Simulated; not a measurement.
# NbOs3Au: one candidate structure

Where does NbOs3Au go from the start given, tetragonal perovskite type (P4mm, No. 99)?

Computed with an electronic-structure code (DFT PBE, scalar-relativistic, plane waves, PAW, unless a step's input says otherwise).

## Step 1: The starting structure

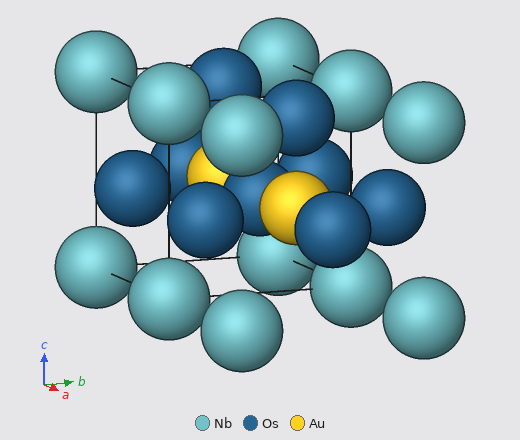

Start, viewed slightly off an axis; niobium teal, osmium blue, gold amber. 2×1×1 cells are drawn. Atoms on the faces are drawn again on the opposite ones.

As a file:

```
CELL_PARAMETERS angstrom
3.97906 0.00000 0.00000
0.00000 3.97906 0.00000
0.00000 0.00000 4.02892
ATOMIC_POSITIONS crystal
Nb 0.00000 0.00000 0.00000
Os 0.50000 0.50000 0.97500
Os 0.00000 0.50000 0.48500
Os 0.50000 0.00000 0.48500
Au 0.50000 0.50000 0.51500
```

## Step 2: A first look at the start

input.yaml

```yaml
crystal:
  lattice:
    - [3.9790611093, 0.0, 0.0]
    - [0.0, 3.9790611093, 0.0]
    - [0.0, 0.0, 4.0289240305]
  atoms:
    - { symbol: Nb, position: [0.0, 0.0, 0.0] }
    - { symbol: Os, position: [0.5, 0.5, 0.975] }
    - { symbol: Os, position: [0.0, 0.5, 0.485] }
    - { symbol: Os, position: [0.5, 0.0, 0.485] }
    - { symbol: Au, position: [0.5, 0.5, 0.515] }
basis:
  ecutwfc: 420
kpoints:
  mp_grid: { grid: [4, 4, 4] }
hamiltonian:
  xc: pbe
scf:
  occupations: { method: gaussian, width: 0.1 }
  lower_state_search: "off"
output:
  forces: true
  stress: true
  eigenvalues: true
```

Run with:

```bash
> dft run input.yaml --threads 1 --pin off --max-ram 2560MiB --backend cpu --events-out ev --progress --plain --runs-dir out
```

Output, cut to the lines that bear on the results:

```text
[...]
SCF converged after 8 iterations
Free energy (F): -51817.782054 eV
[...]
E sigma→0 (E₀):  -51817.760936 eV
Entropy (-TS):   -0.042236 eV (-8.447 meV/atom)
Fermi energy:    29.309549 eV
[...]
--- Forces (eV/Å), atoms counted from 1 ---
  atom   1  Nb    -0.00000000     0.00000000    -0.30950857
  atom   2  Os    -0.00000000     0.00000000    29.61929834
  atom   3  Os     0.00000000     0.00000000    -3.73089235
  atom   4  Os     0.00000000     0.00000000    -3.73089235
  atom   5  Au     0.00000000     0.00000000   -21.84799929
[...]
--- Stress (GPa, compression-positive) ---
      269.106891       0.000000       0.000000
        0.000000     269.106891       0.000000
        0.000000       0.000000     284.519011
  P = ⅓ Tr σ = 274.2443 GPa (2742.443 kbar)
--- Band table (eV; the first three rows and the last of 18) ---
[...]
```

Wall time 7 s (1 thread of Arm Neoverse V1, shared host); peak memory 0.33 GiB.

From the probe: pressure 274.2 GPa, largest force 29.62 eV/Å, gap on this mesh none (metal). With stress or forces this large, a rough relaxation on a coarse mesh goes ahead of the careful one.

## Step 3: Rough relaxation on the coarse mesh

input.yaml, as its differences from that of step 2:

```diff
@@ -24 +24,6 @@
   eigenvalues: true
+relax:
+  adjacent_minimum: "off"
+  f_tol: 0.04
+  max_steps: 70
+  cell: { stress_tol: 0.4 }
```

Run with:

```bash
> dft run input.yaml --threads 1 --pin off --max-ram 2560MiB --backend cpu --events-out ev --progress --plain --runs-dir out
```

Output:

```text
Warning: RAYON_NUM_THREADS=1 ignored (pool sized by the plan → 1); use --threads N
Engine: dft, aarch64-unknown-linux-gnu
Pseudopotentials: kind: paw
Pseudopotential: Nb, paw, valence charge 13, recommended cutoff 420 eV (normal), Nb.paw
Pseudopotential: Os, paw, valence charge 16, recommended cutoff 420 eV (normal), Os.paw
Pseudopotential: Au, paw, valence charge 19, recommended cutoff 420 eV (normal), Au.paw
Functional definition: PBE
  parameter kappa = 0.804
  parameter beta = 0.06672455060314922
  exchange = pbe_x(kappa = kappa, mu = beta*pi^2/3)
  correlation = pbe_c(beta = beta)
Crystal: 5 atoms, lattice volume = 63.790 Å³
Basis set: ecut = 420 eV, 1245 PW (Γ), exchange–correlation on 54×54×54 points (8 copies of the dense FFT grid, shifted against one another)
Bands: 48, of which v1, the nominal top of the filled ones, is band 40 counted from 1 (39 counted from 0)
Symmetry: 8 space group operations
Space group: P4mm (ITA 99), of the structure as read, at distance tolerance 4.0e-5 Å
k-points: 18 of 64 (time reversal used)
Non-local potential: Nb, projectors of the file, l = 0: 3, l = 1: 2, l = 2: 2, l = 3: 1
Non-local potential: Os, projectors of the file, l = 0: 3, l = 1: 2, l = 2: 2, l = 3: 1
Non-local potential: Au, projectors of the file, l = 0: 3, l = 1: 2, l = 2: 2, l = 3: 1
PAW form: soft (Blöchl's): semilocal exchange-correlation on the pseudo side does not see the compensation charge
PAW one-centre angular grid: Nb, 590 points (default); XC on 64 Gauss nodes
PAW one-centre angular grid: Os, 590 points (default); XC on 64 Gauss nodes
PAW one-centre angular grid: Au, 590 points (default); XC on 64 Gauss nodes
Initial density: superposition of atomic densities (neutral atoms: chi_scale 0, normalization atom), corrected by the library's trained network
Initial wavefunctions: pseudopotential atomic-orbital guess
Functional: x = pbe(κ = 0.804, μ = 0.2195149727645171), c = pbe(β = 0.06672455060314922)
SCF iter   1: F=—  HF=-51817.984144 eV  |F-HF|=—  |Δ(HF+E_count)|=         —  Δρ=3.92e-2  dr2=1.21e0  ethr=1.77e-3  ⟨swp⟩=5.9  Hψ=3092  notcnv=0
preconditioner: auto → Kerker (q_TF=auto, 2.833 Å⁻¹)  [metal: Δε(μ)=0.038 eV  Ē_g=11.547 eV  σ=0.100 eV  W_gap=0.21  n_scr=26 (ndim 8)  ℏωp=31.5 eV  f_vac=0.000  D(μ)=7.64/eV (n_scr^D=92)]
SCF iter   2: F=—  HF=-51817.829506 eV  |F-HF|=—  |Δ(HF+E_count)|=   1.55e-1  Δρ=2.03e-2  dr2=3.35e-1  ethr=1.51e-3  ⟨swp⟩=2.0  Hψ=1067  notcnv=0  defer=5
SCF iter   3: F=—  HF=-51817.781689 eV  |F-HF|=—  |Δ(HF+E_count)|=   4.78e-2  Δρ=2.57e-3  dr2=2.89e-3  ethr=4.19e-4  ⟨swp⟩=2.0  Hψ=1173  notcnv=0  defer=23
SCF iter   4: F=—  HF=-51817.781817 eV  |F-HF|=—  |Δ(HF+E_count)|=   1.28e-4  Δρ=6.18e-4  dr2=2.89e-4  ethr=3.61e-6  ⟨swp⟩=2.3  Hψ=1308  notcnv=0  defer=23
SCF iter   5: F=—  HF=-51817.781794 eV  |F-HF|=—  |Δ(HF+E_count)|=   2.31e-5  Δρ=1.72e-4  dr2=2.13e-5  ethr=3.62e-7  ⟨swp⟩=1.6  Hψ=1075  notcnv=0  defer=23
SCF iter   6: F=—  HF=-51817.782054 eV  |F-HF|=—  |Δ(HF+E_count)|=   2.60e-4  Δρ=3.88e-5  dr2=9.97e-7  ethr=2.67e-8  ⟨swp⟩=2.4  Hψ=1501  notcnv=0  defer=23
SCF iter   7: F=—  HF=-51817.782054 eV  |F-HF|=—  |Δ(HF+E_count)|=   1.68e-7  Δρ=1.22e-5  dr2=1.12e-7  ethr=1.25e-10  ⟨swp⟩=9.8  Hψ=3244  notcnv=0
SCF iter   8: F=-51817.782054 eV  HF=-51817.782054 eV  |F-HF|=1.88e-9  |Δ(HF+E_count)|=   1.87e-8  Δρ=2.43e-6  dr2=3.57e-9  ethr=1.25e-10  ⟨swp⟩=4.1  Hψ=2679  notcnv=0
SCF 1 converged in 8 iterations: F = -51817.782054 eV  dr2 = 3.57e-9
relax step   1: F+E_penalty+E_count = -51817.78205391 eV  Δ(F+E_penalty+E_count) = +0.000e0 eV  max|allowed force component| = 2.962e1 eV/Å  Δτ_max = 0.0000 Å  P = +274.244 GPa  Ω = 63.790 Å³  (8 SCF iters, dr2 threshold 1.00e-7 eV, accepted)
[... from here on, the SCF cycles and remarks between the steps are left out ...]
relax step   2: F+E_penalty+E_count = -51831.40234280 eV  Δ(F+E_penalty+E_count) = -1.362e1 eV  max|allowed force component| = 9.386e0 eV/Å  Δτ_max = 0.1323 Å  P = +137.566 GPa  Ω = 73.542 Å³  energy of the carried Pulay correction = -1.160e-2 eV  (7 SCF iters, dr2 threshold 5.00e-7 eV, accepted)
relax step   3: F+E_penalty+E_count = -51837.91367746 eV  Δ(F+E_penalty+E_count) = -6.511e0 eV  max|allowed force component| = 5.040e0 eV/Å  Δτ_max = 0.0161 Å  P = +62.309 GPa  Ω = 84.047 Å³  energy of the carried Pulay correction = -2.240e-2 eV  (8 SCF iters, dr2 threshold 5.00e-7 eV, accepted)
relax step   4: F+E_penalty+E_count = -51843.22035928 eV  Δ(F+E_penalty+E_count) = -5.307e0 eV  max|allowed force component| = 6.965e0 eV/Å  Δτ_max = 0.1967 Å  P = +14.159 GPa  Ω = 94.144 Å³  energy of the carried Pulay correction = -3.146e-2 eV  (8 SCF iters, dr2 threshold 5.00e-7 eV, accepted)
relax step   5: F+E_penalty+E_count = -51846.79231394 eV  Δ(F+E_penalty+E_count) = -3.572e0 eV  max|allowed force component| = 4.274e0 eV/Å  Δτ_max = 0.1951 Å  P = -6.658 GPa  Ω = 98.937 Å³  energy of the carried Pulay correction = -3.537e-2 eV  (7 SCF iters, dr2 threshold 5.00e-7 eV, accepted)
relax step   6: F+E_penalty+E_count = -51849.07597397 eV  Δ(F+E_penalty+E_count) = -2.284e0 eV  max|allowed force component| = 1.806e0 eV/Å  Δτ_max = 0.1949 Å  P = -12.561 GPa  Ω = 101.224 Å³  energy of the carried Pulay correction = -3.716e-2 eV  (8 SCF iters, dr2 threshold 5.00e-7 eV, accepted)
relax step   7: F+E_penalty+E_count = -51850.14034332 eV  Δ(F+E_penalty+E_count) = -1.064e0 eV  max|allowed force component| = 1.877e0 eV/Å  Δτ_max = 0.0364 Å  P = -3.407 GPa  Ω = 96.455 Å³  energy of the carried Pulay correction = -3.337e-2 eV  (7 SCF iters, dr2 threshold 5.00e-7 eV, accepted)
relax step   8: F+E_penalty+E_count = -51850.38480391 eV  Δ(F+E_penalty+E_count) = -2.445e-1 eV  max|allowed force component| = 8.811e-1 eV/Å  Δτ_max = 0.0595 Å  P = -7.654 GPa  Ω = 95.807 Å³  energy of the carried Pulay correction = -3.284e-2 eV  (6 SCF iters, dr2 threshold 5.00e-7 eV, accepted)
relax step   9: F+E_penalty+E_count = -51850.50438722 eV  Δ(F+E_penalty+E_count) = -1.196e-1 eV  max|allowed force component| = 9.591e-1 eV/Å  Δτ_max = 0.0915 Å  P = +6.979 GPa  Ω = 89.919 Å³  energy of the carried Pulay correction = -2.781e-2 eV  (8 SCF iters, dr2 threshold 5.00e-7 eV, accepted)
relax step  10: F+E_penalty+E_count = -51850.56130206 eV  Δ(F+E_penalty+E_count) = -5.691e-2 eV  max|allowed force component| = 3.698e-1 eV/Å  Δτ_max = 0.0290 Å  P = -0.862 GPa  Ω = 91.854 Å³  energy of the carried Pulay correction = -2.950e-2 eV  (7 SCF iters, dr2 threshold 5.00e-7 eV, accepted)
relax step  11: F+E_penalty+E_count = -51850.56569456 eV  Δ(F+E_penalty+E_count) = -4.393e-3 eV  max|allowed force component| = 9.684e-2 eV/Å  Δτ_max = 0.0080 Å  P = -0.283 GPa  Ω = 91.650 Å³  energy of the carried Pulay correction = -2.933e-2 eV  (6 SCF iters, dr2 threshold 5.00e-7 eV, accepted)
relax step  12: F+E_penalty+E_count = -51850.56780391 eV  Δ(F+E_penalty+E_count) = -2.109e-3 eV  max|allowed force component| = 8.252e-2 eV/Å  Δτ_max = 0.0088 Å  P = -0.123 GPa  Ω = 91.385 Å³  energy of the carried Pulay correction = -2.910e-2 eV  (6 SCF iters, dr2 threshold 5.00e-7 eV, accepted)
relax step  13: F+E_penalty+E_count = -51850.56827638 eV  Δ(F+E_penalty+E_count) = -4.725e-4 eV  max|allowed force component| = 9.446e-2 eV/Å  Δτ_max = 0.0298 Å  P = +0.269 GPa  Ω = 90.667 Å³  energy of the carried Pulay correction = -2.847e-2 eV  (6 SCF iters, dr2 threshold 4.26e-7 eV, rejected (line search))
relax step  14: F+E_penalty+E_count = -51850.56795033 eV  Δ(F+E_penalty+E_count) = -1.464e-4 eV  max|allowed force component| = 1.323e-1 eV/Å  Δτ_max = 0.0146 Å  P = +0.945 GPa  Ω = 90.970 Å³  energy of the carried Pulay correction = -2.873e-2 eV  (7 SCF iters, rejected (line search))
relax step  15: F+E_penalty+E_count = -51850.56898190 eV  Δ(F+E_penalty+E_count) = -1.178e-3 eV  max|allowed force component| = 5.342e-2 eV/Å  Δτ_max = 0.0073 Å  P = -0.058 GPa  Ω = 91.217 Å³  energy of the carried Pulay correction = -2.895e-2 eV  (7 SCF iters, accepted)
relax step  16: F+E_penalty+E_count = -51850.56953281 eV  Δ(F+E_penalty+E_count) = -5.509e-4 eV  max|allowed force component| = 3.008e-2 eV/Å  Δτ_max = 0.0100 Å  P = -0.099 GPa  Ω = 91.075 Å³  energy of the carried Pulay correction = -2.883e-2 eV  (6 SCF iters, dr2 threshold 1.78e-7 eV, accepted)
relax step  17: F+E_penalty+E_count = -51851.32150031 eV  Δ(F+E_penalty+E_count) = -7.520e-1 eV  max|allowed force component| = 3.305e-1 eV/Å  Δτ_max = 0.0000 Å  P = +10.001 GPa  Ω = 91.075 Å³  stress off target by 2.49e1 GPa  SCF on the basis re-selected at this cell (its energy is not comparable with the rows above)  (8 SCF iters)
relax step  18: F+E_penalty+E_count = -51851.62659787 eV  Δ(F+E_penalty+E_count) = -3.051e-1 eV  max|allowed force component| = 3.960e-1 eV/Å  Δτ_max = 0.0605 Å  P = +8.735 GPa  Ω = 92.042 Å³  energy of the carried Pulay correction = -5.045e-4 eV  (6 SCF iters, dr2 threshold 5.00e-7 eV, accepted)
relax step  19: F+E_penalty+E_count = -51851.92353371 eV  Δ(F+E_penalty+E_count) = -2.969e-1 eV  max|allowed force component| = 6.510e-1 eV/Å  Δτ_max = 0.0188 Å  P = +1.913 GPa  Ω = 94.062 Å³  energy of the carried Pulay correction = -1.562e-3 eV  (7 SCF iters, dr2 threshold 5.00e-7 eV, accepted)
relax step  20: F+E_penalty+E_count = -51852.09576872 eV  Δ(F+E_penalty+E_count) = -1.722e-1 eV  max|allowed force component| = 4.190e-1 eV/Å  Δτ_max = 0.0409 Å  P = +3.213 GPa  Ω = 94.331 Å³  energy of the carried Pulay correction = -1.860e-3 eV  (7 SCF iters, dr2 threshold 5.00e-7 eV, accepted)
relax step  21: F+E_penalty+E_count = -51852.20491319 eV  Δ(F+E_penalty+E_count) = -1.091e-1 eV  max|allowed force component| = 2.289e-1 eV/Å  Δτ_max = 0.0287 Å  P = +0.601 GPa  Ω = 94.476 Å³  energy of the carried Pulay correction = -2.100e-3 eV  (8 SCF iters, dr2 threshold 5.00e-7 eV, accepted)
relax step  22: F+E_penalty+E_count = -51852.20167257 eV  Δ(F+E_penalty+E_count) = +3.241e-3 eV  max|allowed force component| = 5.329e-1 eV/Å  Δτ_max = 0.0124 Å  P = +0.844 GPa  Ω = 93.560 Å³  energy of the carried Pulay correction = -1.751e-3 eV  (6 SCF iters, dr2 threshold 5.00e-7 eV, rejected (line search))
relax step  23: F+E_penalty+E_count = -51852.21255248 eV  Δ(F+E_penalty+E_count) = -7.639e-3 eV  max|allowed force component| = 7.200e-2 eV/Å  Δτ_max = 0.0248 Å  P = +0.447 GPa  Ω = 93.673 Å³  energy of the carried Pulay correction = -1.760e-3 eV  (9 SCF iters, accepted)
relax step  24: F+E_penalty+E_count = -51852.21384269 eV  Δ(F+E_penalty+E_count) = -1.290e-3 eV  max|allowed force component| = 3.043e-2 eV/Å  Δτ_max = 0.0082 Å  P = +0.019 GPa  Ω = 94.104 Å³  energy of the carried Pulay correction = -1.971e-3 eV  (6 SCF iters, dr2 threshold 5.00e-7 eV, accepted)
relax step  25: F+E_penalty+E_count = -51852.22968833 eV  Δ(F+E_penalty+E_count) = -1.585e-2 eV  max|allowed force component| = 2.271e-2 eV/Å  Δτ_max = 0.0000 Å  P = +0.359 GPa  Ω = 94.104 Å³  stress off target by 1.06e0 GPa  SCF on the basis re-selected at this cell (its energy is not comparable with the rows above)  (7 SCF iters)
relax step  26: F+E_penalty+E_count = -51852.23153801 eV  Δ(F+E_penalty+E_count) = -1.850e-3 eV  max|allowed force component| = 1.768e-2 eV/Å  Δτ_max = 0.0023 Å  P = -0.073 GPa  Ω = 94.394 Å³  energy of the carried Pulay correction = -1.304e-4 eV  (6 SCF iters, dr2 threshold 5.00e-7 eV, accepted)
relax step  27: F+E_penalty+E_count = -51852.23165052 eV  Δ(F+E_penalty+E_count) = -1.125e-4 eV  max|allowed force component| = 1.759e-2 eV/Å  Δτ_max = 0.0000 Å  P = -0.076 GPa  Ω = 94.394 Å³  stress off target by 1.22e-1 GPa  SCF on the basis re-selected at this cell (its energy is not comparable with the rows above)  (4 SCF iters)
basis re-selected at this cell: Δ(F+E_penalty+E_count) = -1.125e-4 eV, ΔP = -0.003 GPa vs the last step (what re-selecting the basis moved, of the pressure what is left beyond the Pulay correction that the steps carried, after the strain that the cell walked since its last selection, with what the two solves' SCF thresholds leave and, on support functions, any second-order correction that the steps lacked; it is no measure of the basis error at this ecutwfc). This SCF's stress stands 1.22e-1 GPa from its target on what of the cell is left free (relax.cell.stress_tol is 4.00e-1 GPa) and its largest allowed force component is 1.76e-2 eV/Å (relax.f_tol is 4.00e-2 eV/Å): within both
SCF converged after 4 iterations
Free energy (F): -51852.231651 eV
Harris-Foulkes:  -51852.231651 eV  (|F-HF|=5.89e-10)
Internal energy: -51852.205553 eV  (E = F + TS)
E sigma→0 (E₀):  -51852.218602 eV
Entropy (-TS):   -0.026098 eV (-5.220 meV/atom)
Fermi energy:    17.896007 eV
--- Per-component energies (eV) ---
  E_band       = -894.494541
  E_kinetic    = 2683.094697
  E_local      = -7389.787287  (includes V_loc(G=0)·N_el)
  E_nonlocal   = 187.216493
  E_hartree    = 3029.124331
  E_xc         = -1201.125384
  E_vxc        = -1336.775222  (∫ρ·V_xc dr)
  E_paw        = -39814.504008  (= ΣΔE_a)
  E_vpaw       = -1096.493073  (= ΣTr[D̂ρ^β])
  E_aug_tail   = 0.001204  (compensation charges beyond the density's cutoff)
  E_ewald      = -9346.225599
  E_smearing   = -0.026098  (= −TS)
  E_closure    = -0.000000  (closes the sum)
  Σ components = -51852.231651   (vs F -51852.231651, Δ=0.00e0)
--- Forces (eV/Å), atoms counted from 1 ---
  atom   1  Nb     0.00000000     0.00000000    -0.00738472
  atom   2  Os     0.00000000     0.00000000     0.01759460
  atom   3  Os    -0.00000000    -0.00000000    -0.00101211
  atom   4  Os     0.00000000    -0.00000000    -0.00101211
  atom   5  Au     0.00000000     0.00000000    -0.00815153
  max |Σ_I F_I| component: 3.41e-5 eV/Å
--- Stress (GPa, compression-positive) ---
       -0.121552      -0.000000      -0.000000
       -0.000000      -0.121552       0.000000
       -0.000000       0.000000       0.015192
  P = ⅓ Tr σ = -0.0760 GPa (-0.760 kbar)
--- Band table (eV; the first three rows and the last of 18) ---
  k-point 0: bands = ["-87.9526", "-68.1557", "-68.0251", "-68.0204", "-39.5700", "-39.2469", "-39.2469", "-37.1805", "-27.9497", "-27.9497", "-27.9464", "-27.5237", "-27.4045", "-27.3573", "-27.3573", "-27.1779", "-27.1779", "-13.3428", "-13.2004", "-13.2004", "8.9144", "11.3527", "12.1396", "12.1971", "12.4354", "12.8307", "12.8307", "13.2669", "13.2669", "13.6200", "13.8139", "14.2775", "14.5351", "15.5699", "16.4745", "16.4745", "16.9287", "18.3922", "19.1490", "19.1490", "19.2077", "19.5707", "20.1592", "20.3317", "20.3317", "20.9260", "21.0127", "21.4198"]
[... 3 lines left out ...]
--- Relaxed structure (24 steps of the walk, 21 accepted, 3 SCFs on fresh bases) ---
  F+E_penalty+E_count = -51852.23165052 eV   max|allowed force component| = 1.759e-2 eV/Å   (the final SCF, on the basis selected at the relaxed cell)
  cell:  # Å, volume = 94.3945 Å³
    - [3.9317302165204358, -9.589758420676285e-35, 2.8769275262028857e-33]
    - [6.7128308944734e-34, 3.9317302165204358, 0.0]
    - [2.9129792496111752e-33, 0.0, 6.106313158275601]
  atoms:
    - { symbol: Nb, position: [1.6383947576260442e-33, -4.311079481179474e-84, 0.03045316829966768] }
    - { symbol: Os, position: [0.49999999999999994, 0.49999999999999994, 1.0822567044059497] }
    - { symbol: Os, position: [-8.905897648543344e-34, 0.49999999999999994, 0.3389158621935316] }
    - { symbol: Os, position: [0.49999999999999994, -6.124484401653297e-69, 0.3389158621935316] }
    - { symbol: Au, position: [0.49999999999999994, 0.49999999999999994, 0.6694584029073193] }
```

Run time: 3.6 min. Hardware: 1 thread of Arm Neoverse V1, shared host; peak memory 0.38 GiB.

Step by step:

| step | E - E(step 1) (eV/cell) | largest force component (eV/Å) | pressure (GPa) | volume (Å³) |
| --- | --- | --- | --- | --- |
| 1 | 0.0000 | 29.6193 | 274.24 | 63.79 |
| 2 | -13.6203 | 9.3860 | 137.57 | 73.54 |
| 3 | -20.1316 | 5.0404 | 62.31 | 84.05 |
| 4 | -25.4383 | 6.9652 | 14.16 | 94.14 |
| 5 | -29.0103 | 4.2742 | -6.66 | 98.94 |
| 6 | -31.2939 | 1.8063 | -12.56 | 101.22 |
| 7 | -32.3583 | 1.8772 | -3.41 | 96.46 |
| 8 | -32.6027 | 0.8811 | -7.65 | 95.81 |
| 9 | -32.7223 | 0.9591 | 6.98 | 89.92 |
| 10 | -32.7792 | 0.3698 | -0.86 | 91.85 |
| 11 | -32.7836 | 0.0968 | -0.28 | 91.65 |
| 12 | -32.7857 | 0.0825 | -0.12 | 91.38 |
| 13 | -32.7862 | 0.0945 | 0.27 | 90.67 |
| 14 | -32.7859 | 0.1323 | 0.95 | 90.97 |
| 15 | -32.7869 | 0.0534 | -0.06 | 91.22 |
| 16 | -32.7875 | 0.0301 | -0.10 | 91.07 |
| 17 | -33.5394 | 0.3305 | 10.00 | 91.07 |
| 18 | -33.8445 | 0.3960 | 8.74 | 92.04 |
| 19 | -34.1415 | 0.6510 | 1.91 | 94.06 |
| 20 | -34.3137 | 0.4190 | 3.21 | 94.33 |
| 21 | -34.4229 | 0.2289 | 0.60 | 94.48 |
| 22 | -34.4196 | 0.5329 | 0.84 | 93.56 |
| 23 | -34.4305 | 0.0720 | 0.45 | 93.67 |
| 24 | -34.4318 | 0.0304 | 0.02 | 94.10 |
| 25 | -34.4476 | 0.0227 | 0.36 | 94.10 |
| 26 | -34.4495 | 0.0177 | -0.07 | 94.39 |
| 27 | -34.4496 | 0.0176 | -0.08 | 94.39 |

Step 1 is the start. Steps 17, 25, 27 each repeat the geometry before them on a plane-wave basis chosen anew, so the energy can jump there without any move. Steps 13, 14, 22 were tried and not accepted.

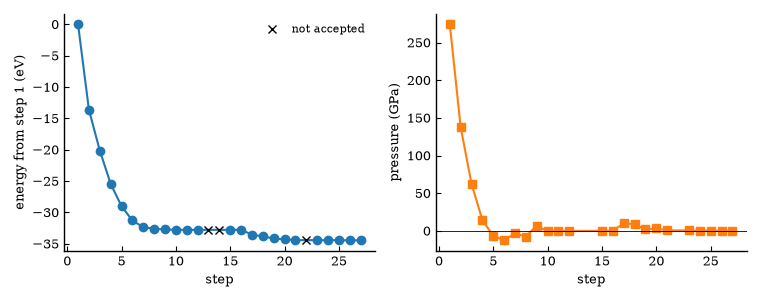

Energy and pressure along the relaxation.

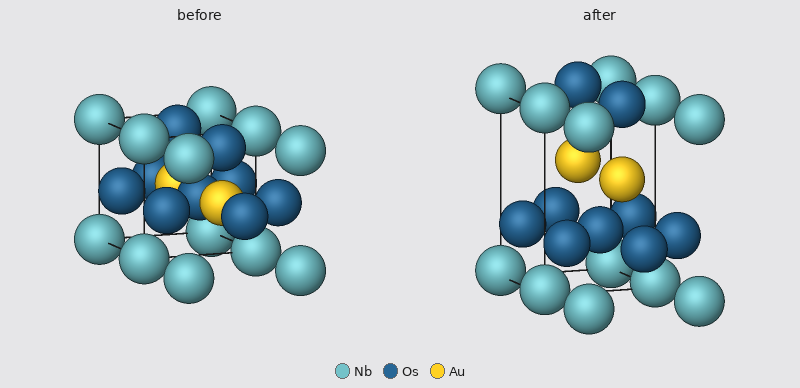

Before and after, at one scale.

|  | before | after | change |
| --- | --- | --- | --- |
| a (Å) | 3.979 | 3.932 | -1.2 % |
| b (Å) | 3.979 | 3.932 | -1.2 % |
| c (Å) | 4.029 | 6.106 | +51.6 % |
| volume (Å³/atom) | 12.76 | 18.88 | +48.0 % |
| shortest distance (Å) | 1.853 | 2.514 | +35.7 % |
| space group (0.01 Å) | P4mm | P4mm | same |

Forces and stress were held to the start's 8 operations: a distortion of lower symmetry was not tested.

(Continued in part 2 of 2.)
